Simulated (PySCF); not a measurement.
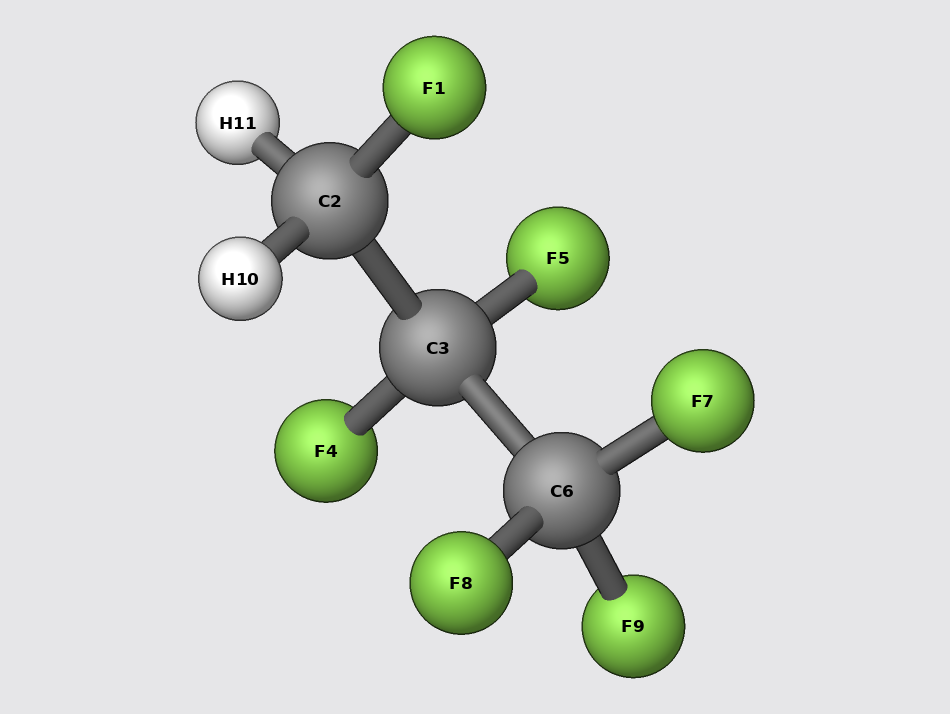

The questions are on isotropic NMR shieldings of the H atoms. Geometry: a frame of a GFN2-xTB molecular-dynamics simulation, not a minimum. Properties computed with GIAO PBE0/pcSseg-1 NMR shielding, non-relativistic, gas phase (PySCF 2.14.0).

List the isotropic NMR shieldings of the H atoms.

```tsv
atom	σ (ppm)
H10	25.89
H11	27.55
```

Time and hardware: the PBE0/pcSseg-1 NMR shielding run behind this (11 atoms in its input) took 43 s (wall time) on one thread (processor not recorded).
